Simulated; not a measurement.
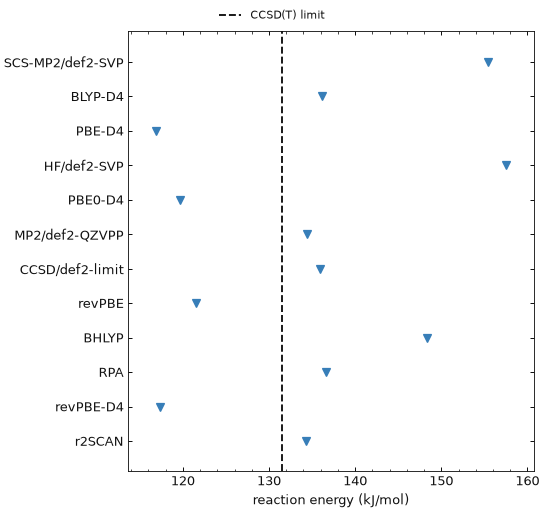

Electronic reaction energy of AlNH₂F₂ ([NH2][Al]([F])[F]) + PH₃ (P) → AlPNH₄F ([NH2][Al]([F])[PH2]) + HF (F) (SMILES in brackets) at several levels (functionals in def2-TZVPP unless a basis is named), isolated molecules at PBE0-D4 triple-zeta geometries, minima by their frequencies, no zero-point or thermal terms. The line is frozen-core CCSD(T) at the basis limit (MP2 extrapolated from triple and quadruple zeta, plus CCSD(T) less MP2 in a smaller set). RPA holds a correlation term that converges slowly with the basis, so part of the distance to the limit is basis error. No dispersion term is added to revPBE, BHLYP and r2SCAN. The distance of SCS-MP2/def2-SVP, HF/def2-SVP and MP2/def2-QZVPP to the limit includes basis error.

> Which level comes closest to the line (CCSD(T) limit), and which misses most?

Closest r2SCAN (134.2 kJ/mol), against 131.5 kJ/mol; farthest HF/def2-SVP (157.5 kJ/mol).

> Give the values.

| level | kJ/mol | less CCSD(T) limit |
| --- | --- | --- |
| SCS-MP2/def2-SVP | 155.4 | 23.9 |
| BLYP-D4 | 136.1 | 4.6 |
| PBE-D4 | 116.9 | −14.6 |
| HF/def2-SVP | 157.5 | 26.0 |
| PBE0-D4 | 119.7 | −11.8 |
| MP2/def2-QZVPP | 134.4 | 2.9 |
| CCSD/def2-limit | 136.0 | 4.4 |
| revPBE | 121.6 | −10.0 |
| BHLYP | 148.3 | 16.8 |
| RPA | 136.6 | 5.1 |
| revPBE-D4 | 117.4 | −14.1 |
| r2SCAN | 134.2 | 2.7 |
| CCSD(T) limit | 131.5 | 0.0 |
